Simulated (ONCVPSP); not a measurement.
**Pseudopotential generation for S**

- system: sulfur (S, Z = 16), core [Ne], reference valence 3s2 3p3.5 (an ion of charge +0.5), valence charge 6.
- method: ONCV potential, LDA (Perdew-Wang 92), scalar-relativistic, made with ONCVPSP 4.0.1

### What the run reported

| quantity | value |
| --- | --- |
| outcome | ended with an error |
| hardware | 1 CPU thread, shared host |

### Diagnosis

The generator stopped with the message “ERROR pspot: first pseudo wave function has node, program will stop”. In words: the optimised pseudo-wave of the first projector has a node, so the radial equation cannot be inverted for a potential. It was at work on the s channel when it stopped.

### The input
```
# ATOM AND REFERENCE CONFIGURATION
# atsym  z   nc   nv     iexc    psfile
  S 16.00    3    2  -001012      upf
#
#   n    l    f
    1    0    2.00
    2    0    2.00
    2    1    6.00
    3    0    2.00
    3    1    3.50
#
# PSEUDOPOTENTIAL AND OPTIMIZATION
# lmax
    1
#
#   l,   rc,      ep,       ncon, nbas, qcut
    0    1.10    0.00    5    9    7.10
    1    1.70    0.00    4    8    4.00
#
# LOCAL POTENTIAL
# lloc, lpopt,  rc(5),   dvloc0
    4    4    0.90   -1.00
#
# VANDERBILT-KLEINMAN-BYLANDER PROJECTORs
# l, nproj, debl
    0    2    1.70
    1    2    0.60
#
# MODEL CORE CHARGE
# icmod, fcfact, rcfact
    0    0.00    0.00
#
# LOG DERIVATIVE ANALYSIS
# epsh1, epsh2, depsh
   -2.00    5.00    0.02
#
# OUTPUT GRID
# rlmax, drl
    6.00    0.01
#
# TEST CONFIGURATIONS
# ncnf
    4
# nvcnf
#   n    l    f
    2
    3    0    2.00
    3    1    4.00
#
    2
    3    0    2.00
    3    1    3.00
#
    2
    3    0    2.00
    3    1    2.00
#
    2
    3    0    1.00
    3    1    5.00
#
```

Command:
```bash
oncvpsp.x < S.dat > S.out
```

### Output (extracts)
```
ONCVPSP  (Optimized Norm-Conservinng Vanderbilt PSeudopotential)
scalar-relativistic version 4.0.1

#   n    l    f        energy (Ha)
    1    0    2.00    -8.8302822E+01
    2    0    2.00    -7.9504850E+00
    2    1    6.00    -5.9561571E+00
    3    0    2.00    -8.1775564E-01
    3    1    3.50    -4.3334726E-01

Reference configufation results
  iterations    23
  all-electron total energy (Ha)   -3.97659075D+02

Begin loop to  construct optimized pseudo wave functions
and semi-local pseudopoentials for all angular momenta

   Wellstate for l =  0  n =  4
     eigenvalue =   0.8822
     asymptotic potential =   1.3822
     half-point radius =  2.6508

Calculating optimized projector #   1

 for l=   0

    Fraction of norm inside rc  0.171189
    Optimizing pswf for qcut=   7.12 a_B^-1,  ecut=  25.33 Ha
    Residual kinetic energy error=  5.61D-03 Ha
 ERROR pspot:  first pseudo wave function has node,          program will stop
 ERROR pspot: try changing psp parameters for this l
```

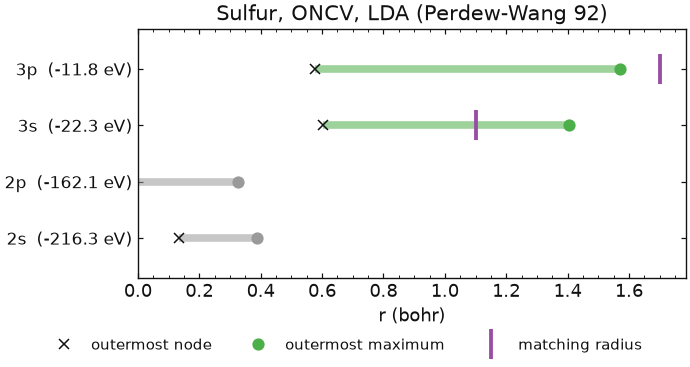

Fig. 1: Outer shells of the all-electron reference atom: each bar runs from the outermost node (or the nucleus) to the outermost maximum of u(r); the tick is the radius chosen for the pseudo-wave. Shells without a tick have no pseudo-wave of their own. Levels, nodes and maxima are from ld1.x, scalar-relativistic.

- Radii against the shells: 3s: 1.10 bohr, between node and maximum; 3p: 1.70 bohr, outside the maximum.

The ONCVPSP run behind this lasted 0.19 s of wall time on one thread (processor not recorded).
